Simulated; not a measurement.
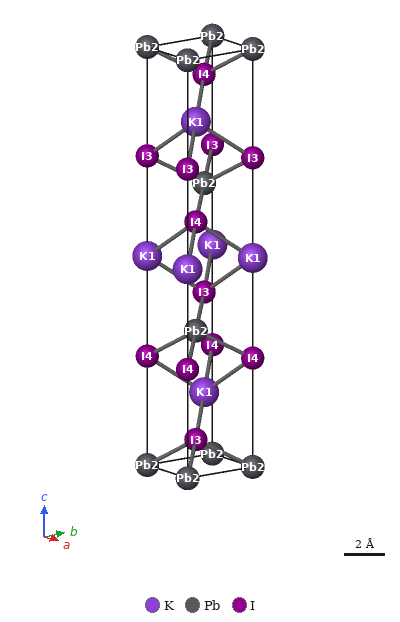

Figure 1. The structure as given in the input (ball-and-stick view of the cell 3 times as large as that of the calculation, set on its symmetry axes, seen slightly off an axis; atoms are numbered from 1 in the order of the input). An atom can appear more than once, as a periodic image. Near neighbours in the periodic cell (some may lie outside the picture): K has 6 I at 3.66 Å; Pb has 6 I at 3.44 Å; I has 3 K at 3.66 Å and 3 Pb at 3.44 Å.

Band-structure calculation of KPbI$_{2}$

KPbI$_{2}$ (R-3m, 4 atoms in the cell), computed with DFT PBE, scalar-relativistic, plane waves, PAW, no spin polarisation.

The structure was made by a generator, so it may or may not be a known phase. Figures and captions count atoms from 1; the log counts them from 0 in places.

## Input
```yaml
crystal:
  lattice:
    - [2.6647239864, 1.5384791109, 7.0401250761]
    - [-2.6647239864, 1.5384791109, 7.0401250761]
    - [0.0, -3.0769582218, 7.0401250761]
  atoms:
    - { symbol: K, position: [0.5, 0.5, 0.5] }
    - { symbol: Pb, position: [0.0, 0.0, 0.0] }
    - { symbol: I, position: [0.7395139778, 0.7395139778, 0.7395139778] }
    - { symbol: I, position: [0.2604860222, 0.2604860222, 0.2604860222] }
basis:
  ecutwfc: 420
kpoints:
  mp_grid: { grid: [12, 12, 12] }
  band_path:
    path:
      - [[0.0, 0.0, 0.0], [0.5, 0.5, 0.5], [0.8014964, 0.1985036, 0.5]]
      - [[0.5, -0.1985036, 0.1985036], [0.5, 0.0, 0.0], [0.0, 0.0, 0.0], [0.3492518, -0.3492518, 0.0]]
      - [[0.6507482, 0.0, 0.3492518], [0.5, 0.0, 0.5], [0.0, 0.0, 0.0]]
    npoints: 14
hamiltonian:
  xc: pbe
scf:
  occupations: { method: gaussian, width: 0.1 }
  n_extra_bands: 10
output:
  forces: true
  stress: true
  eigenvalues: true
  populations: true
  dos: { projected: true, de: 0.02, nscf_kmesh: { grid: [15, 15, 15] } }
  bader: true
```

Run on 1 thread of Intel Xeon @ 2.50GHz (Skylake/Cascade Lake), 189 GiB of memory available, shared host.

Run as:
```bash
dft run input.yaml --threads 1 --pin off --max-ram 2560MiB --backend cpu --events-out ev --progress --plain --runs-dir out
```

## Log
```
basis.fft_grid_basis auto: the FFT boxes are laid along the combinations [[1, 0, -1], [0, 1, -1], [0, 0, 1]] of the cell's own vectors, 5.329, 5.329 and 7.683 Å long. The dense box has 36×36×54 points. Along the cell's own vectors, as sized, it would have 54×54×54, 2.25 times as many. Of the 12 symmetry operations that the crystal satisfies within crystal.symmetry.tolerance (time reversal apart; of a slab, those that keep its plane) the dense box along the cell's own vectors carries 12, and the one as laid loses 8 of those. basis.fft_grid_basis: typed keeps the cell's own vectors: state it where this run's energies or levels are differenced outside the engine with another run's, or held beside a run that keeps those vectors.
scf.n_extra_bands = 10 over 29 filled bands (N_el = 57.0): the run solves 39 bands
Engine: dft, x86_64-unknown-linux-gnu
Pseudopotentials: kind: paw
Pseudopotential: K, paw, valence charge 9, recommended cutoff 420 eV (normal), K.paw
Pseudopotential: Pb, paw, valence charge 14, recommended cutoff 420 eV (normal), Pb.paw
Pseudopotential: I, paw, valence charge 17, recommended cutoff 420 eV (normal), I.paw
Functional definition: PBE
  parameter kappa = 0.804
  parameter beta = 0.06672455060314922
  exchange = pbe_x(kappa = kappa, mu = beta*pi^2/3)
  correlation = pbe_c(beta = beta)
Crystal: 4 atoms, lattice volume = 173.171 Å³
Basis set: ecut = 420 eV, 3359 PW (Γ), FFT grids on a1−a3, a2−a3, a3, exchange–correlation on 72×72×108 points (8 copies of the dense FFT grid, shifted against one another)
Bands: 39, of which v1, the nominal top of the filled ones, is band 29 counted from 1 (28 counted from 0)
Symmetry: 12 space group operations
Space group: R-3m (ITA 166), of the structure as read, at distance tolerance 5.6e-5 Å
k-points: 189 of 1728
Non-local potential: K, projectors of the file, l = 0: 3, l = 1: 2, l = 2: 2
Non-local potential: Pb, projectors of the file, l = 0: 2, l = 1: 2, l = 2: 2, l = 3: 2
Non-local potential: I, projectors of the file, l = 0: 2, l = 1: 2, l = 2: 2, l = 3: 2
PAW form: soft (Blöchl's): semilocal exchange-correlation on the pseudo side does not see the compensation charge
PAW one-centre angular grid: K, 110 points (default); XC on 64 Gauss nodes
PAW one-centre angular grid: Pb, 590 points (default); XC on 64 Gauss nodes
PAW one-centre angular grid: I, 590 points (default); XC on 64 Gauss nodes
Initial density: superposition of atomic densities (neutral atoms: chi_scale 0, normalization atom), corrected by the library's trained network
Initial wavefunctions: pseudopotential atomic-orbital guess
Functional: x = pbe(κ = 0.804, μ = 0.2195149727645171), c = pbe(β = 0.06672455060314922)
SCF iter   1: F=—  HF=-28472.902630 eV  |F-HF|=—  |Δ(HF+E_count)|=         —  Δρ=1.57e-3  dr2=1.49e-2  ethr=1.77e-3  ⟨swp⟩=10.2  Hψ=40426  notcnv=0  defer=79
preconditioner: auto → LDOS  [metal: Δε(μ)=0.008 eV  Ē_g=7.941 eV  σ=0.100 eV  W_gap=0.04  n_scr=28 (ndim 8)  ℏωp=10.9 eV  f_vac=0.103  D(μ)=2.60/eV (n_scr^D=14)  β→1.0]
SCF iter   2: F=—  HF=-28472.901319 eV  |F-HF|=—  |Δ(HF+E_count)|=   1.31e-3  Δρ=1.72e-3  dr2=9.64e-3  ethr=2.62e-5  ⟨swp⟩=2.2  Hψ=15157  notcnv=0  defer=357
SCF iter   3: F=—  HF=-28472.898580 eV  |F-HF|=—  |Δ(HF+E_count)|=   2.74e-3  Δρ=3.65e-4  dr2=3.47e-4  ethr=1.69e-5  ⟨swp⟩=2.0  Hψ=11981  notcnv=0  defer=357
SCF iter   4: F=—  HF=-28472.898557 eV  |F-HF|=—  |Δ(HF+E_count)|=   2.26e-5  Δρ=1.26e-4  dr2=3.78e-5  ethr=6.08e-7  ⟨swp⟩=2.0  Hψ=11977  notcnv=0  defer=357
SCF iter   5: F=—  HF=-28472.898652 eV  |F-HF|=—  |Δ(HF+E_count)|=   9.51e-5  Δρ=4.07e-5  dr2=5.57e-6  ethr=6.63e-8  ⟨swp⟩=2.0  Hψ=12000  notcnv=0  defer=357
SCF iter   6: F=—  HF=-28472.898655 eV  |F-HF|=—  |Δ(HF+E_count)|=   3.35e-6  Δρ=1.21e-5  dr2=4.91e-7  ethr=9.78e-9  ⟨swp⟩=2.0  Hψ=8064  notcnv=0  defer=357
SCF iter   7: F=-28472.898656 eV  HF=-28472.898656 eV  |F-HF|=4.38e-8  |Δ(HF+E_count)|=   1.89e-7  Δρ=5.05e-6  dr2=7.37e-8  ethr=1.75e-10  ⟨swp⟩=12.7  Hψ=41744  notcnv=0
SCF 1 converged in 7 iterations: F = -28472.898656 eV  dr2 = 7.37e-8
  greatest PAW one-centre occupation: 0.999 electrons in one spin orbital (limit 2), on the I atom at site 3 (counted from 0), in its partial waves of l = 2
NSCF: frozen V_eff on 101 k-points
NSCF: frozen V_eff on 344 k-points
SCF converged after 7 iterations
Free energy (F): -28472.898656 eV
Harris-Foulkes:  -28472.898656 eV  (|F-HF|=4.38e-8)
Internal energy: -28472.885851 eV  (E = F + TS)
E sigma→0 (E₀):  -28472.892253 eV
Entropy (-TS):   -0.012805 eV (-3.201 meV/atom)
Fermi energy:    6.491238 eV
--- Per-component energies (eV) ---
  E_band       = -1013.087337
  E_kinetic    = 917.133202
  E_local      = -6295.790451  (includes V_loc(G=0)·N_el)
  E_nonlocal   = 180.309719
  E_hartree    = 2965.554415
  E_xc         = -611.220884
  E_vxc        = -553.132469  (∫ρ·V_xc dr)
  E_paw        = -20817.535278  (= ΣΔE_a)
  E_vpaw       = -1192.720194  (= ΣTr[D̂ρ^β])
  E_aug_tail   = -0.000007  (compensation charges beyond the density's cutoff)
  E_ewald      = -4811.336565
  E_smearing   = -0.012805  (= −TS)
  E_closure    = 0.000000  (closes the sum)
  Σ components = -28472.898656   (vs F -28472.898656, Δ=0.00e0)
--- Forces (eV/Å), atoms counted from 1 ---
  atom   1  K     -0.00000000     0.00000000     0.00000000
  atom   2  Pb    -0.00000000    -0.00000000     0.00000000
  atom   3  I     -0.00000000    -0.00000000     0.00157985
  atom   4  I      0.00000000     0.00000000    -0.00157985
  max |Σ_I F_I| component: 4.63e-18 eV/Å
--- Stress (GPa, compression-positive) ---
        0.004185       0.000000      -0.000000
        0.000000       0.004185      -0.000000
       -0.000000      -0.000000       0.003722
  P = ⅓ Tr σ = 0.0040 GPa (0.040 kbar)
--- Band table (eV; the first three rows and the last of 189) ---
  k-point 0: bands = ["-39.7688", "-39.7688", "-39.7688", "-39.7688", "-39.7370", "-39.7370", "-39.7368", "-39.7368", "-39.7240", "-39.7239", "-25.3553", "-11.7007", "-11.7007", "-11.5784", "-11.5784", "-11.5388", "-8.8791", "-8.8362", "-8.8362", "-7.6434", "-7.1712", "-2.3206", "2.3610", "2.5506", "2.5506", "2.6536", "2.6536", "3.3827", "5.7475", "6.7524", "6.7524", "8.3407", "9.6291", "9.6291", "10.9245", "11.1755", "11.1755", "11.5556", "13.1284"]
  k-point 1: bands = ["-39.7688", "-39.7688", "-39.7688", "-39.7688", "-39.7370", "-39.7370", "-39.7368", "-39.7368", "-39.7240", "-39.7239", "-25.3553", "-11.7011", "-11.7004", "-11.5789", "-11.5785", "-11.5385", "-8.8774", "-8.8400", "-8.8365", "-7.6256", "-7.1730", "-2.3530", "2.2161", "2.4404", "2.4674", "2.7316", "2.8538", "3.3574", "5.8438", "6.6460", "6.8146", "8.6020", "9.6323", "9.7213", "10.8829", "11.1188", "11.2035", "11.6984", "12.8020"]
  k-point 2: bands = ["-39.7688", "-39.7688", "-39.7688", "-39.7688", "-39.7370", "-39.7370", "-39.7368", "-39.7368", "-39.7240", "-39.7239", "-25.3552", "-11.7021", "-11.6995", "-11.5803", "-11.5786", "-11.5378", "-8.8727", "-8.8499", "-8.8373", "-7.5768", "-7.1782", "-2.4430", "2.0305", "2.2790", "2.3754", "2.8067", "3.0299", "3.2889", "6.0628", "6.6216", "6.9867", "9.1114", "9.6437", "9.9902", "10.7033", "11.1473", "11.2838", "11.9057", "12.3229"]
  k-point 188: bands = ["-39.7688", "-39.7688", "-39.7688", "-39.7688", "-39.7370", "-39.7370", "-39.7368", "-39.7368", "-39.7240", "-39.7239", "-25.3553", "-11.7007", "-11.7007", "-11.5784", "-11.5784", "-11.5388", "-8.8909", "-8.8362", "-8.8362", "-7.5385", "-7.2712", "-2.3205", "2.5137", "2.5137", "2.6664", "2.6938", "2.6938", "3.0159", "5.7776", "6.6767", "6.6767", "9.5526", "10.0424", "10.5844", "10.5844", "10.7347", "10.7758", "10.7758", "11.5699"]
--- Löwdin populations: 4 sites ---
  site symbol       q [e]
     0      K      8.3347
     1     Pb     13.9318
     2      I     17.3133
     3      I     17.3133
  spilling = 0.001874 (of n_electrons = 57.000000)
--- Bader charges: 4 sites ---
  site symbol  charge [e]  shift [e]
     0      K      0.8186     0.0000
     1     Pb      0.5538     0.0000
     2      I     -0.6862     0.0000
     3      I     -0.6862     0.0000
  estimated error of the sums over rays = 4.7e-4 e
```

## File populations.tsv
```
# site	symbol	l	j	q
# orbitals = lowdin
# n_electrons = 57.000000
# spilling = 0.001874
0	K	0_3S	-	1.998290
0	K	0_4S	-	0.339907
0	K	1_3P	-	5.996472
1	Pb	0_6S	-	1.978472
1	Pb	1_6P	-	1.953910
1	Pb	2_5D	-	9.999433
2	I	0_5S	-	1.932170
2	I	1_5P	-	5.381615
2	I	2_4D	-	9.999558
3	I	0_5S	-	1.932170
3	I	1_5P	-	5.381615
3	I	2_4D	-	9.999558
```

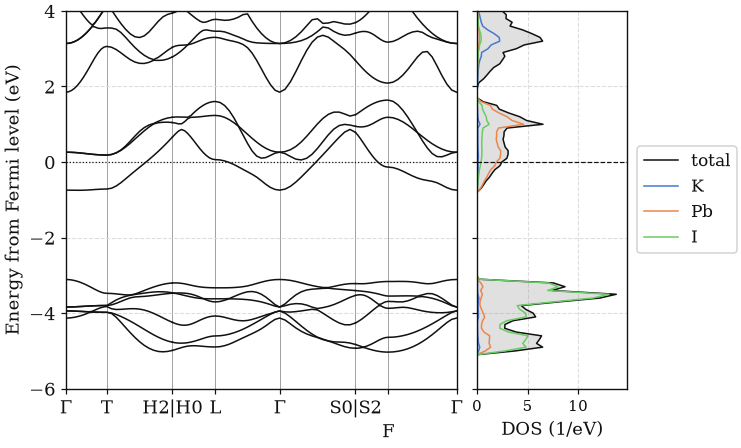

Figure 2. Band structure along Γ–T–H2|H0–L–Γ–S0|S2–F–Γ and density of states (projected on Löwdin-orthogonalised atomic shells), with energies from the Fermi level. Bands cross the Fermi level: a metal at this level of theory.

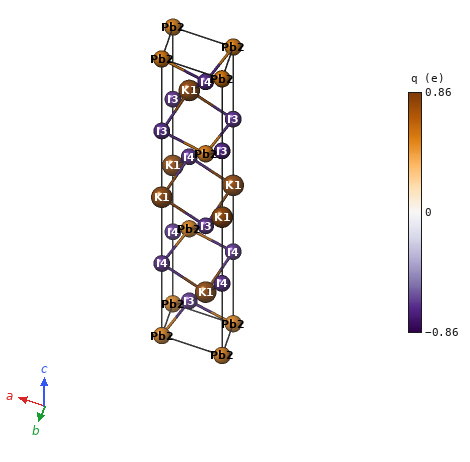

Figure 3. Bader charges, as the colour of each atom (ball-and-stick view of the cell 3 times as large as that of the calculation, set on its symmetry axes, seen at an oblique angle; atoms are numbered from 1 in the order of the input). By element: K +0.82, Pb +0.55 and I −0.69 e.

## Results in brief

- outcome: converged
- space group (tolerance 0.01 Å): R-3m (166)
- electrons treated: 57
- free energy: −28472.8987 eV
- Fermi energy: 6.491 eV
- gap on the k-point mesh: none (metallic)
- pressure: 0.00 GPa
- largest force (length of the vector): 0.002 eV/Å
- wall time: 5.8 min
- peak memory: 1.6 GiB

## Notes

Spin–orbit coupling is left out, which matters for Pb. The cell holds an odd number of electrons but the run has no spin polarisation, so a band is left half filled.
